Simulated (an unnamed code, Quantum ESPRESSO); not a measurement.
# Thickness dependence of 1T-CdBr2, part 2 of 7

Wanted: polarisability and band edges of 1T-CdBr2, layer by layer.

Quantum ESPRESSO 7.5; plane-wave DFT, PBE, GBRV ultrasoft pseudopotentials; geometry by the unnamed code with PAW datasets.

So far: Starting point; Relaxation with the unnamed code, 1 layer.

## (3) SCF with pw.x, 1 layer: no field

The zero-field run is the reference. tefield and dipfield are on already, so that all runs share k-points and boundary.

Level of this step: plane-wave DFT, PBE, GBRV ultrasoft pseudopotentials (Quantum ESPRESSO 7.5).

Input file n1.f0.in:

```
&control
  prefix = 'n1.f0'
  outdir = './out'
  pseudo_dir = './pseudo'
  calculation = 'scf'
  tprnfor = .true.
  tefield = .true.
  dipfield = .true.
/
&system
  ibrav = 0
  nat = 3
  ntyp = 2
  ecutwfc = 40
  ecutrho = 200
  occupations = 'smearing'
  smearing = 'fd'
  degauss = 0.004
  edir = 3
  emaxpos = 0.97
  eopreg = 0.04
  eamp = 0.0
  nbnd = 17
/
&electrons
  conv_thr = 1e-09
  mixing_beta = 0.4
  electron_maxstep = 120
  mixing_mode = 'plain'
/
ATOMIC_SPECIES
  Br  79.9040  br_pbe_v1.4.uspp.F.UPF
  Cd  112.4140  cd_pbe_v1.uspp.F.UPF
CELL_PARAMETERS angstrom
  4.06890705387935 -0.00000000000000 -0.00000000000000
  -2.03445352693967 3.52377687429721 0.00000000000000
  -0.00000000000000 -0.00000000000000 19.16897272150000
ATOMIC_POSITIONS crystal
  Br  0.666666666667 0.333333333333 0.418432446551
  Cd  -0.000000000000 -0.000000000000 0.499999994036
  Br  0.333333333333 0.666666666667 0.581567559413
K_POINTS automatic
  6 6 1 0 0 0
```

Run with:

```
$ OMP_NUM_THREADS=1 mpirun -n 4 pw.x -nk 2 -in n1.f0.in > n1.f0.out
```

What it wrote:

```text
Program PWSCF v.7.5 starts
[citation notice left out]

     Parallel version (MPI & OpenMP), running on       4 processor cores
     Number of MPI processes:                 4
     Threads/MPI process:                     1

     MPI processes distributed on     1 nodes
[...]
Current dimensions of program PWSCF are:
     Max number of different atomic species (ntypx) = 10
     Max number of k-points (npk) =  40000
     Max angular momentum in pseudopotentials (lmaxx) =  4
     Presently no symmetry can be used with electric field

     K-points division:     npool     =       2
     R & G space division:  proc/nbgrp/npool/nimage =       2
     Subspace diagonalization in iterative solution of the eigenvalue problem:
     a serial algorithm will be used

     Parallelization info
     --------------------
     sticks:   dense  smooth     PW     G-vecs:    dense   smooth      PW
     Min         408     324    104                44312    31750    5684
     Max         409     325    107                44315    31767    5685
     Sum         817     649    211                88627    63517   11369

     Using Slab Decomposition

     bravais-lattice index     =            0
     lattice parameter (alat)  =       7.6891  a.u.
     unit-cell volume          =    1854.7339 (a.u.)^3
     number of atoms/cell      =            3
     number of atomic types    =            2
     number of electrons       =        26.00
     number of Kohn-Sham states=           17
     kinetic-energy cutoff     =      40.0000  Ry
     charge density cutoff     =     200.0000  Ry
     scf convergence threshold =      1.0E-09
     mixing beta               =       0.4000
     number of iterations used =            8  plain     mixing
     Exchange-correlation= SLA  PW   PBE  PBE
                           (   1   4   3   4   0   0   0)

     celldm(1)=   7.689120  celldm(2)=   0.000000  celldm(3)=   0.000000
     celldm(4)=   0.000000  celldm(5)=   0.000000  celldm(6)=   0.000000

     crystal axes: (cart. coord. in units of alat)
               a(1) = (   1.000000  -0.000000  -0.000000 )
               a(2) = (  -0.500000   0.866025   0.000000 )
               a(3) = (  -0.000000  -0.000000   4.711086 )

     reciprocal axes: (cart. coord. in units 2 pi/alat)
               b(1) = (  1.000000  0.577350  0.000000 )
               b(2) = (  0.000000  1.154701  0.000000 )
               b(3) = (  0.000000  0.000000  0.212265 )

     PseudoPot. # 1 for Br read from file:
     ./pseudo/br_pbe_v1.4.uspp.F.UPF
     Pseudo is Ultrasoft + core correction, Zval =  7.0
     Generated by new atomic code, or converted to UPF format
     Using radial grid of  879 points,  6 beta functions with:
                l(1) =   0
                l(2) =   0
                l(3) =   1
                l(4) =   1
                l(5) =   2
                l(6) =   2
     Q(r) pseudized with  8 coefficients,  rinner =    1.100   1.100   1.100
                                                       1.100   1.100

     PseudoPot. # 2 for Cd read from file:
     ./pseudo/cd_pbe_v1.uspp.F.UPF
     Pseudo is Ultrasoft + core correction, Zval = 12.0
     Generated by new atomic code, or converted to UPF format
     Using radial grid of  889 points,  6 beta functions with:
                l(1) =   0
                l(2) =   0
                l(3) =   1
                l(4) =   1
                l(5) =   2
                l(6) =   2
     Q(r) pseudized with  6 coefficients,  rinner =    1.000   1.000   1.000
                                                       1.000   1.000

     atomic species   valence    mass     pseudopotential
     Br                7.00    79.90400     Br( 1.00)
     Cd               12.00   112.41400     Cd( 1.00)

     No symmetry found

   Cartesian axes

     site n.     atom                  positions (alat units)
         1        Br     tau(   1) = (   0.5000000   0.2886751   1.9712714  )
         2        Cd     tau(   2) = (   0.0000000   0.0000000   2.3555432  )
         3        Br     tau(   3) = (  -0.0000000   0.5773503   2.7398150  )

     number of k points=    20  Fermi-Dirac smearing, width (Ry)=  0.0040
                       cart. coord. in units 2pi/alat
        k(    1) = (   0.0000000   0.0000000   0.0000000), wk =   0.0555556
        k(    2) = (   0.0000000   0.1924501   0.0000000), wk =   0.1111111
        k(    3) = (   0.0000000   0.3849002   0.0000000), wk =   0.1111111
        k(    4) = (   0.0000000  -0.5773503   0.0000000), wk =   0.0555556
        k(    5) = (   0.1666667   0.0962250   0.0000000), wk =   0.1111111
        k(    6) = (   0.1666667   0.2886751   0.0000000), wk =   0.1111111
        k(    7) = (   0.1666667   0.4811252   0.0000000), wk =   0.1111111
        k(    8) = (   0.1666667  -0.4811252   0.0000000), wk =   0.1111111
        k(    9) = (   0.1666667  -0.2886751   0.0000000), wk =   0.1111111
        k(   10) = (   0.1666667  -0.0962250   0.0000000), wk =   0.1111111
[...]
k(   20) = (  -0.5000000  -0.8660254   0.0000000), wk =   0.0555556

     Dense  grid:    88627 G-vectors     FFT dimensions: (  36,  36, 180)

     Smooth grid:    63517 G-vectors     FFT dimensions: (  32,  32, 150)

     Check: negative core charge=   -0.000001

     Initial potential from superposition of free atoms

     starting charge      25.4999, renormalised to      26.0000

     negative rho (up, down):  2.183E-02 0.000E+00

     Adding external electric field

     Computed dipole along edir(3) :
        Dipole               -0.0000 Ry au,         -0.0000 Debye
        Dipole field         -0.0000 Ry au,

        Potential amp.        0.0000 Ry
        Total length         34.7751 bohr

     Starting wfcs are   17 randomized atomic wfcs

     Self-consistent Calculation

     iteration #  1     ecut=    40.00 Ry     beta= 0.40
     Davidson diagonalization with overlap
     ethr =  1.00E-02,  avg # of iterations =  4.7

     Threshold (ethr) on eigenvalues was too large:
     Diagonalizing with lowered threshold

     Davidson diagonalization with overlap
     ethr =  1.20E-04,  avg # of iterations =  7.3

     negative rho (up, down):  2.147E-02 0.000E+00

     Adding external electric field

     Computed dipole along edir(3) :
        Dipole               -0.0000 Ry au,         -0.0001 Debye
        Dipole field         -0.0000 Ry au,

        Potential amp.        0.0000 Ry
        Total length         34.7751 bohr

     total energy              =    -208.60605983 Ry
     estimated scf accuracy    <       0.03333911 Ry

     iteration #  2     ecut=    40.00 Ry     beta= 0.40
[...]
negative rho (up, down):  2.146E-02 0.000E+00

[...]
Dipole                0.0001 Ry au,          0.0002 Debye
[...]
total energy              =    -208.61054326 Ry
     estimated scf accuracy    <       0.00536803 Ry

     iteration #  3     ecut=    40.00 Ry     beta= 0.40
[...]
negative rho (up, down):  2.150E-02 0.000E+00

[...]
Dipole               -0.0001 Ry au,         -0.0003 Debye
[...]
total energy              =    -208.61088388 Ry
     estimated scf accuracy    <       0.00132431 Ry

     iteration #  4     ecut=    40.00 Ry     beta= 0.40
[...]
negative rho (up, down):  2.152E-02 0.000E+00

[...]
Dipole                0.0001 Ry au,          0.0003 Debye
[...]
total energy              =    -208.61095575 Ry
     estimated scf accuracy    <       0.00013259 Ry

     iteration #  5     ecut=    40.00 Ry     beta= 0.40
[...]
negative rho (up, down):  2.153E-02 0.000E+00

[...]
Dipole               -0.0003 Ry au,         -0.0007 Debye
[...]
total energy              =    -208.61098701 Ry
     estimated scf accuracy    <       0.00000520 Ry

     iteration #  6     ecut=    40.00 Ry     beta= 0.40
[...]
negative rho (up, down):  2.154E-02 0.000E+00

[...]
Dipole                0.0004 Ry au,          0.0011 Debye
[...]
total energy              =    -208.61098900 Ry
     estimated scf accuracy    <       0.00000042 Ry

     iteration #  7     ecut=    40.00 Ry     beta= 0.40
[...]
negative rho (up, down):  2.154E-02 0.000E+00

[...]
Dipole               -0.0000 Ry au,         -0.0000 Debye
[...]
total energy              =    -208.61098912 Ry
     estimated scf accuracy    <       0.00000017 Ry

     iteration #  8     ecut=    40.00 Ry     beta= 0.40
[...]
negative rho (up, down):  2.154E-02 0.000E+00

[...]
Dipole               -0.0000 Ry au,         -0.0000 Debye
[...]
total energy              =    -208.61098915 Ry
     estimated scf accuracy    <          6.8E-09 Ry

     iteration #  9     ecut=    40.00 Ry     beta= 0.40
[...]
negative rho (up, down):  2.154E-02 0.000E+00

[...]
Dipole                0.0000 Ry au,          0.0000 Debye
[...]
total energy              =    -208.61098916 Ry
     estimated scf accuracy    <          1.4E-09 Ry

     iteration # 10     ecut=    40.00 Ry     beta= 0.40
[...]
negative rho (up, down):  2.154E-02 0.000E+00

[...]
Dipole               -0.0000 Ry au,         -0.0001 Debye
[...]
End of self-consistent calculation

          k = 0.0000 0.0000 0.0000 (  7987 PWs)   bands (ev):

   -17.4068 -17.0020 -10.7335 -10.7335 -10.5952 -10.4667 -10.4667  -6.7688
    -4.5425  -4.3360  -4.3360  -3.9524  -3.9524  -0.7362   1.4047   2.8155
     2.9802

          k = 0.0000 0.1925 0.0000 (  7927 PWs)   bands (ev):

   -17.3176 -16.9855 -10.7040 -10.6808 -10.5558 -10.4808 -10.4636  -6.8132
    -5.0211  -4.5804  -4.5020  -4.4207  -3.9631  -0.1218   2.1605   2.9142
     3.2601

          k = 0.0000 0.3849 0.0000 (  7932 PWs)   bands (ev):

   -17.1226 -16.9589 -10.6735 -10.6083 -10.4892 -10.4463 -10.4232  -7.0459
    -6.0015  -5.0773  -5.0053  -4.2433  -4.0129   0.0602   2.2307   3.9133
     3.9625

          k = 0.0000-0.5774 0.0000 (  7918 PWs)   bands (ev):

   -16.9829 -16.9820 -10.6727 -10.6149 -10.4749 -10.3850 -10.3549  -7.2290
    -6.4461  -5.2012  -5.1578  -4.1694  -4.0411  -0.1938   2.2327   4.2758
     4.7437

          k = 0.1667 0.0962 0.0000 (  7927 PWs)   bands (ev):

   -17.3176 -16.9855 -10.7040 -10.6808 -10.5558 -10.4808 -10.4636  -6.8132
    -5.0211  -4.5804  -4.5020  -4.4207  -3.9631  -0.1218   2.1605   2.9142
     3.2601

          k = 0.1667 0.2887 0.0000 (  7898 PWs)   bands (ev):

   -17.1755 -16.9629 -10.6712 -10.5956 -10.5120 -10.4889 -10.4388  -6.9492
    -5.5621  -5.3679  -4.6648  -4.3131  -4.1664   0.2804   2.8727   3.0520
     3.8340

[...]
the Fermi energy is    -2.5424 ev

!    total energy              =    -208.61098916 Ry
     estimated scf accuracy    <          8.8E-11 Ry
     smearing contrib. (-TS)   =      -0.00000000 Ry
     internal energy E=F+TS    =    -208.61098916 Ry

     The total energy is F=E-TS. E is the sum of the following terms:
     one-electron contribution =    -632.56411833 Ry
     hartree contribution      =     326.04835461 Ry
     xc contribution           =     -91.66049840 Ry
     ewald contribution        =     189.56527295 Ry
     electric field correction =       0.00000000 Ry

     convergence has been achieved in  10 iterations

     negative rho (up, down):  2.154E-02 0.000E+00

     Forces acting on atoms (cartesian axes, Ry/au):

     atom    1 type  1   force =     0.00000040   -0.00000084   -0.00103984
     atom    2 type  2   force =    -0.00000080    0.00000161   -0.00000724
     atom    3 type  1   force =     0.00000040   -0.00000077    0.00104708

     Total force =     0.001476     Total SCF correction =     0.000030

[...]
=------------------------------------------------------------------------------=
   JOB DONE.
=------------------------------------------------------------------------------=
```

Hardware: 4 MPI ranks of Arm Neoverse V1, shared host.

Numbers from this step:

| Quantity | Value |
| --- | --- |
| free energy | -2838.2971 eV |
| Fermi energy | -2.542 eV |
| dipole along the normal | -2.08e-5 e·Å |
| valence top, on the run's zero | -3.952 eV |
| conduction bottom, on the run's zero | -0.7362 eV |
| gap by band count | 3.216 eV |

The run needed 10 iterations to bring the estimated error under 1e-09 Ry; the largest force on any atom, held or free, is 0.03 eV/Å.

## (4) Potential by pp.x, 1 layer

plot_num = 11 writes the bare and Hartree potential. It leaves out exchange and correlation, which fade slowly, so it flattens close to the surface.

Input file n1.f0.pot.in:

```
&inputpp
  prefix = 'n1.f0'
  outdir = './out'
  filplot = 'n1.f0.pot.dat'
  plot_num = 11
/
```

Run with:

```
$ OMP_NUM_THREADS=1 mpirun -n 4 pp.x -in n1.f0.pot.in > n1.f0.pot.out
```

What it wrote:

```text
[banner, memory and clock lines left out]
Program POST-PROC v.7.5 starts

          URL

     ./out/n1.f0.save/

     IMPORTANT: XC functional enforced from input :
     Exchange-correlation= PBE
                           (   1   4   3   4   0   0   0)
     Any further DFT definition will be discarded
     Please, verify this is what you really want

     Check: negative core charge=   -0.000001

     negative rho (up, down):  2.154E-02 0.000E+00

     Adding external electric field

     Computed dipole along edir(3) :
        Dipole               -0.0000 Ry au,         -0.0001 Debye
        Dipole field         -0.0000 Ry au,

        Potential amp.        0.0000 Ry
        Total length         34.7751 bohr

     Calling punch_plot, plot_num =  11

     Adding external electric field

     Computed dipole along edir(3) :
        Dipole               -0.0000 Ry au,         -0.0001 Debye
        Dipole field         -0.0000 Ry au,

        Potential amp.        0.0000 Ry
        Total length         34.7751 bohr

     Writing data to file  n1.f0.pot.dat
     Message from routine chdens:
     namelist plot not found or invalid, exiting
```

Numbers from this step:

```
slope of the potential above                                          : 9.07e-6 eV/Å
upper vacuum line continued to the top atoms, over the valence top    : 7.303 eV
slope of the potential below                                          : 1.08e-5 eV/Å
lower vacuum line continued to the bottom atoms, over the valence top : 7.303 eV
vacuum level at the upper face over the valence top of the mesh       : 7.303 eV
vacuum level at the lower face over the valence top of the mesh       : 7.303 eV
```

Electrostatic potential energy of an electron, with the sawtooth; zero at the highest filled level of the SCF mesh. Potential energy, planar mean against z:

```csv
z (Å),"potential energy, planar mean (eV)"
0,7.30
1,7.30
2,7.30
3,7.30
4,7.30
5,7.30
6,7.24
7,5.72
8,8.91
9,-1.53
10,-2.48
11,7.41
12,4.61
13,7.19
14,7.30
15,7.30
16,7.30
17,7.30
18,7.30
19,7.30
```

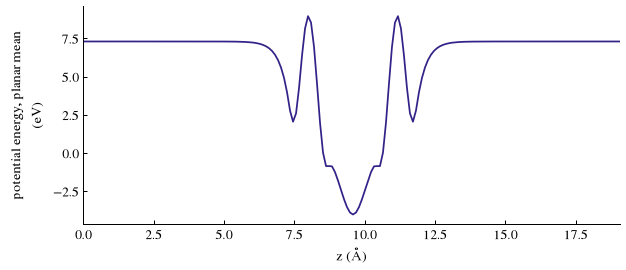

Potential energy, planar mean, plotted against z.

## (5) Ground state, 1 layer: field 0.1 V/Å

eamp is the field in Hartree atomic units (1 a.u. = 51.42 V/Å). With dipfield on, it is the field in the vacuum beside an isolated sheet. The run starts from the density of the one before.

n1.f1.in is the input of step 3 with these lines changed:

```diff
@@ -1,3 +1,3 @@
 &control
-  prefix = 'n1.f0'
+  prefix = 'n1.f1'
   outdir = './out'
@@ -21,3 +21,3 @@
   eopreg = 0.04
-  eamp = 0.0
+  eamp = 0.00194469
   nbnd = 17
@@ -29,2 +29,3 @@
   mixing_mode = 'plain'
+  startingpot = 'file'
 /
```

Run with:

```
$ cp -r out/n1.f0.save out/n1.f1.save
$ OMP_NUM_THREADS=1 mpirun -n 4 pw.x -nk 2 -in n1.f1.in > n1.f1.out
```

What it wrote:

```text
[banner, memory and clock lines left out]
Program PWSCF v.7.5 starts
[...]
number of electrons       =        26.00
     number of Kohn-Sham states=           17
     kinetic-energy cutoff     =      40.0000  Ry
     charge density cutoff     =     200.0000  Ry
[...]
number of k points=    20  Fermi-Dirac smearing, width (Ry)=  0.0040
[...]
Dense  grid:    88627 G-vectors     FFT dimensions: (  36,  36, 180)
[...]
The initial density is read from file :
[...]
negative rho (up, down):  2.154E-02 0.000E+00
[...]
Starting wfcs are   17 randomized atomic wfcs
[...]
negative rho (up, down):  2.153E-02 0.000E+00
[...]
estimated scf accuracy    <       0.00238226 Ry
[...]
negative rho (up, down):  2.153E-02 0.000E+00
[...]
estimated scf accuracy    <       0.00240090 Ry
[...]
negative rho (up, down):  2.152E-02 0.000E+00
[...]
estimated scf accuracy    <       0.00000260 Ry
[...]
negative rho (up, down):  2.153E-02 0.000E+00
[...]
estimated scf accuracy    <       0.00000058 Ry
[...]
negative rho (up, down):  2.154E-02 0.000E+00
[...]
estimated scf accuracy    <       0.00000003 Ry
[...]
negative rho (up, down):  2.154E-02 0.000E+00
[...]
estimated scf accuracy    <          5.2E-09 Ry
[...]
negative rho (up, down):  2.154E-02 0.000E+00
[...]
Computed dipole along edir(3) :
        Dipole                0.0685 Ry au,          0.1741 Debye
        Dipole field          0.0005 Ry au,
        E field amplitude [Ha a.u.]:  1.9447E-03
        Potential amp.        0.1030 Ry
        Total length         34.7751 bohr
[...]
the Fermi energy is    -2.5314 ev
!    total energy              =    -208.61112244 Ry
     estimated scf accuracy    <          5.0E-10 Ry
     smearing contrib. (-TS)   =      -0.00000000 Ry
     internal energy E=F+TS    =    -208.61112244 Ry
[...]
one-electron contribution =    -632.56341547 Ry
     hartree contribution      =     326.04770720 Ry
     xc contribution           =     -91.66045249 Ry
     ewald contribution        =     189.56527295 Ry
     electric field correction =      -0.00023463 Ry
     convergence has been achieved in   7 iterations
     negative rho (up, down):  2.154E-02 0.000E+00
[...]
Total force =     0.002578     Total SCF correction =     0.000104
[...]
```

Read from the output:

```
free energy                          : -2838.2989 eV
Fermi energy                         : -2.531 eV
dipole along the normal              : 0.03625 e·Å
valence top, on the run's zero       : -3.937 eV
conduction bottom, on the run's zero : -0.7225 eV
gap by band count                    : 3.214 eV
```

## (6) Potential by pp.x, 1 layer

Input file n1.f1.pot.in:

```
&inputpp
  prefix = 'n1.f1'
  outdir = './out'
  filplot = 'n1.f1.pot.dat'
  plot_num = 11
/
```

Run with:

```
$ OMP_NUM_THREADS=1 mpirun -n 4 pp.x -in n1.f1.pot.in > n1.f1.pot.out
```

This step gave:

```
slope of the potential above                                          : 0.1000 eV/Å
upper vacuum line continued to the top atoms, over the valence top    : 7.229 eV
slope of the potential below                                          : 0.1000 eV/Å
lower vacuum line continued to the bottom atoms, over the valence top : 7.374 eV
```

The slope in the vacuum is 0.100 eV/Å for an applied 0.10 V/Å, as it should be.

(Continued in part 3 of 7.)

[Logs are printed without paths, hosts, clocks, repeated set-up lines and the standing remarks that a program may print on its own settings, such as how far it seeks lower states.]

[Hosts, paths, dates, database ids (printed as entryN), source tags and the programs' standing remarks are cut or masked in the printed files.]

[Maps of the electrostatic potential energy from the unnamed code leave out the sawtooth potential of an applied field or a dipole correction, so their vacuum need not be flat; planar profiles and work functions include it.]
